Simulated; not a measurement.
CH6FGa···HF

```xyz
11

Ga   -1.1805   -0.0483   -0.3697
C     0.8947    0.1788   -0.7832
H    -1.6464   -1.2638   -1.2233
H    -1.8581    1.3323   -0.1174
H    -0.2466   -0.4464    1.8309
F    -1.1654   -0.8315    1.5048
H     0.7879    0.2115    0.6440
F     0.8661    0.1248    1.7730
H     0.5114    0.6590   -1.6951
H     1.3318   -0.7782   -1.0645
H     1.7050    0.8620   -0.4995
```

A transition-state structure; geometry: PBE0-D4/def2-TZVP.

These are results of RKS PBE0-D4/def2-TZVPP, not measurements.

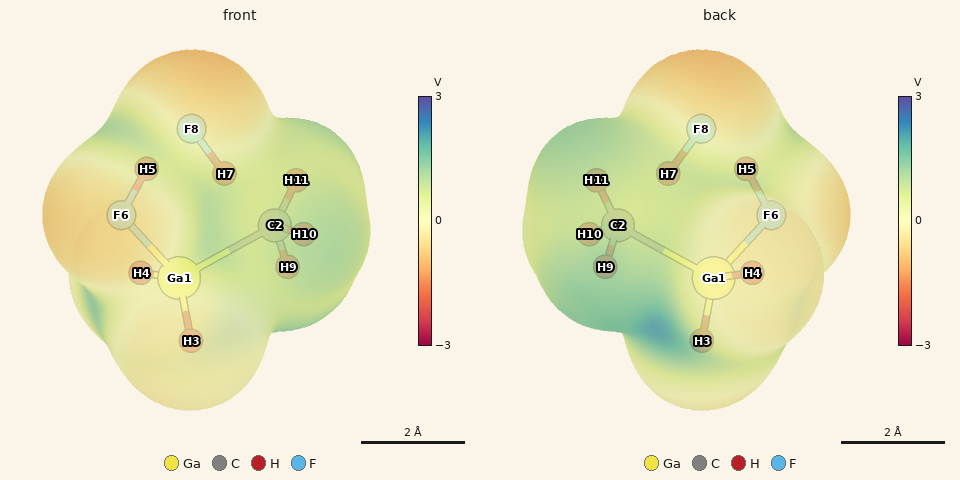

Figure 1. The electrostatic potential painted on the density surface at 0.002 e/bohr³, seen from the front and from behind; red is negative and blue positive.

**Where is the surface potential most negative and most positive?**

The most negative region (about −0.9 V) lies over F8, the most positive (about +2.0 V) over Ga1.

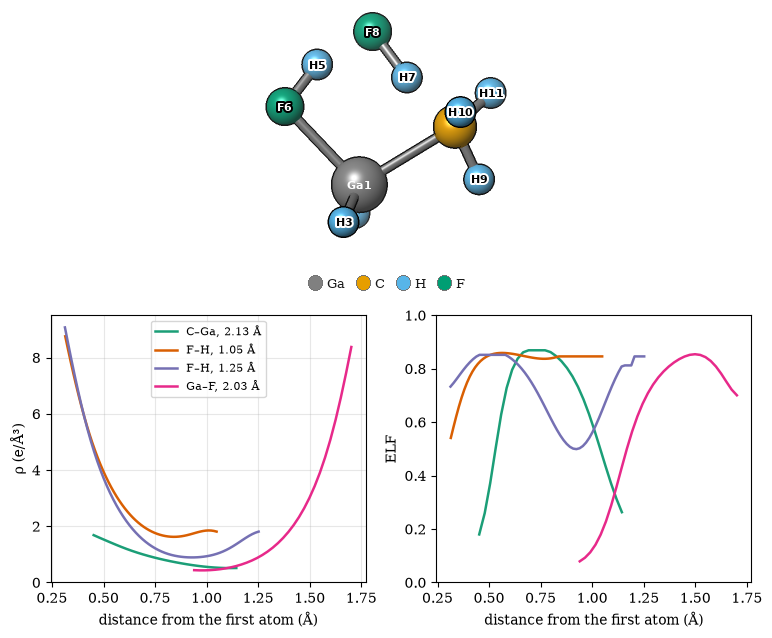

Figure 2. Electron density and ELF along straight lines between neighbouring atoms. The curves leave out the atomic cores. The structure is drawn too.

**What can be read from the curves?**

C–Ga (2.13 Å): ρ is about 0.52 e/Å³ halfway; the ELF peaks at about 0.85 in the valence shell of C, 0.7 Å from its nucleus, and is about 0.45 at the midpoint.
F–H (1.05 Å): ρ at the midpoint is about 3.6 e/Å³; the ELF peaks at about 0.85 between the atoms.
F8···H5 (1.25 Å): the density falls to about 0.89 e/Å³ on the way; the ELF peaks at about 0.85 between the atoms.
Ga–F (2.03 Å): the density is about 0.44 e/Å³ at the midpoint; the ELF peaks at about 0.85 in the valence shell of F, 0.5 Å from its nucleus, and is about 0.15 at the midpoint.

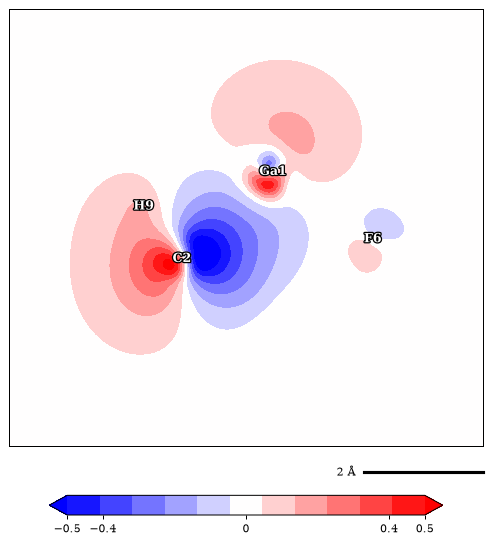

Figure 3. The HOMO−1 on the plane of atoms C2, Ga1 and F6 (values in Å⁻³ᐟ²; the overall sign is arbitrary).

**Where does this orbital lie, and at what energy?**

It lies mainly on C2 (about 25 %), Ga1 (about 25 %), H3 (about 25 %) and F8 (about 10 %). Its energy is −8.83 eV.

Run time: the PBE0-D4/def2-TZVPP run behind this (11 atoms in its input) took 1.5 s on 8 threads of Arm Neoverse V2. The command was `dft run in.yaml --threads 8 --pin off --events-out ev --progress --plain --max-ram 19148MiB`. The host was shared, and the program was a development build.
